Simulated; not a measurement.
# FH5O2Si2 (SMILES O[SiH](O)[SiH2]F): what the fields show

Input file:

```
crystal:
  periodic: [false, false, false]
  atoms:
    - {symbol: O, position_ang: [-1.330537, -1.118511, 0.890692]}
    - {symbol: Si, position_ang: [0.199439, -0.632012, 0.529791]}
    - {symbol: O, position_ang: [0.947063, -1.584451, -0.583545]}
    - {symbol: Si, position_ang: [0.134246, 1.508908, -0.445241]}
    - {symbol: F, position_ang: [-1.222668, 1.573051, -1.316670]}
    - {symbol: H, position_ang: [-2.003273, -0.988358, 0.219205]}
    - {symbol: H, position_ang: [0.907754, -0.692729, 1.834102]}
    - {symbol: H, position_ang: [1.124905, -2.498008, -0.351225]}
    - {symbol: H, position_ang: [0.052912, 2.583708, 0.580058]}
    - {symbol: H, position_ang: [1.273158, 1.797402, -1.354165]}
basis:
  gaussian: {orbitals: def2-TZVPP}
hamiltonian: {xc: pbe0, dispersion: d4}
output: {orbitals: {seedname: orbitals}}
```

Command:

```sh
dft run in.yaml --threads 4 --pin off --events-out ev --progress --plain --max-ram 10444MiB
```

Geometry: PBE0-D4/def2-TZVP.

Method: RKS PBE0-D4/def2-TZVPP.

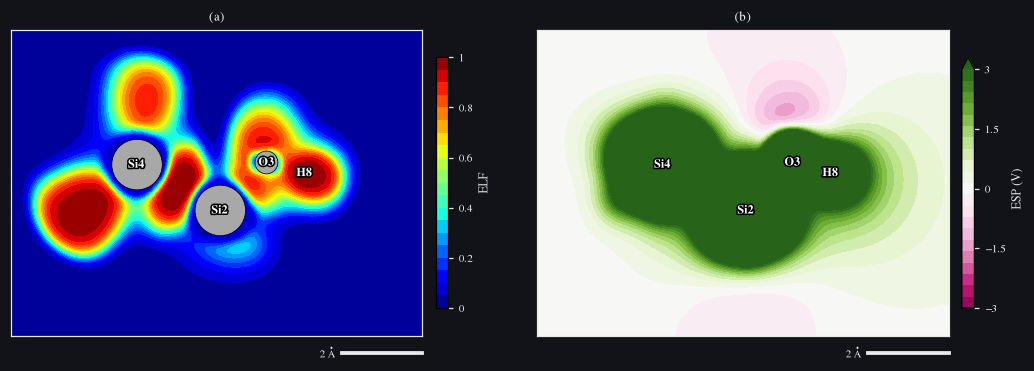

Figure 1. (a) electron localisation function; (b) molecular electrostatic potential on the plane of atoms Si2, O3 and H8. Grey discs cover the atomic cores in the ELF map.

**What does the map show?**

- Atoms in the plane: Si, O and H.
- Si–O (1.64 Å): the ELF peaks at about 0.85 between the atoms, as expected for a polar covalent bond.
- Si–Si (2.35 Å): the ELF peaks at about 1 between the atoms (a shared electron pair).
- O–H (0.96 Å): the ELF climbs to about 1 towards the hydrogen, as it does in any bond to H; an ordinary covalent bond to hydrogen.
- The ELF also peaks beside O3, away from the bonds: lone-pair regions.
- In this plane, outside the dense part of the molecule, the potential is most negative (−1.4 V) near O3.

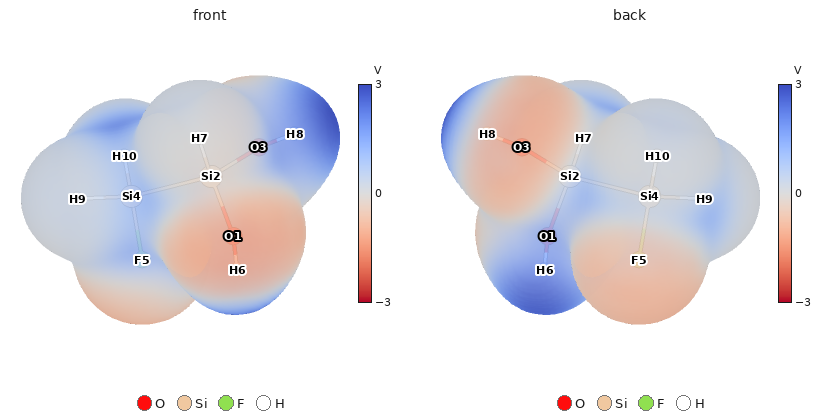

Figure 2. The electrostatic potential painted on the density surface at 0.002 e/bohr³, seen from the front and from behind; the colour scale runs from red (negative) to blue (positive).

**Which sites attract a positive test charge, and which a negative one?**

A positive charge is drawn to the negative regions and a negative charge to the positive ones. The most negative region (about −1.2 V) lies over O1, the most positive (about +2.8 V) over H6 and H8. O1 is a likely acceptor of a hydrogen bond.

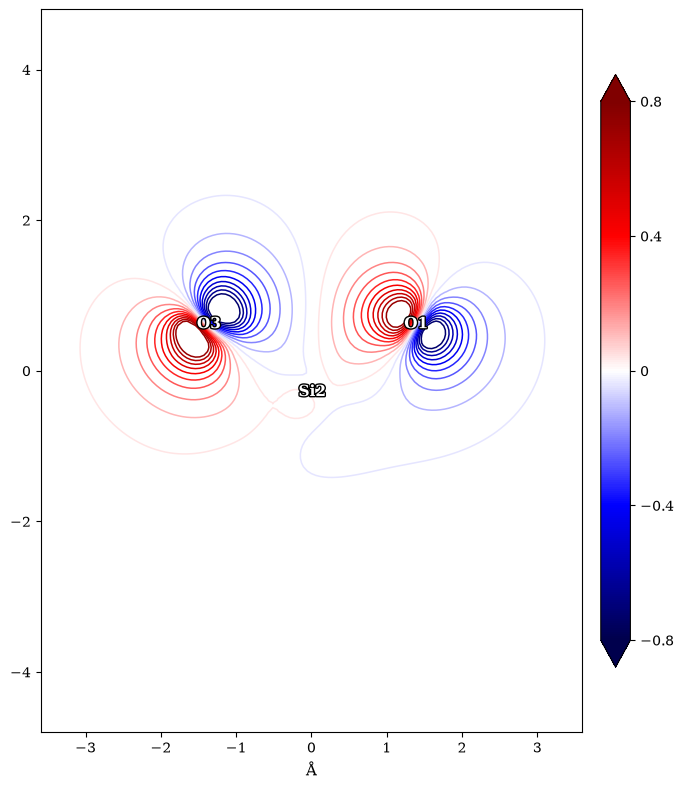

Figure 3. The HOMO−1 on the plane of atoms O1, Si2 and O3 (values in Å⁻³ᐟ²; the overall sign is arbitrary).

**Where does this orbital lie, and at what energy?**

By Hirshfeld shares it lies mainly on O3 (about 35 %), O1 (about 25 %), Si4 (about 10 %) and H9 (about 10 %). Its energy is −9.42 eV.

Run time: the PBE0-D4/def2-TZVPP single point behind this (10 atoms in its input) took 1.8 s of wall time on 4 threads of Intel Xeon 6975P-C. The host was shared, so the time is rough. The program was a development build.
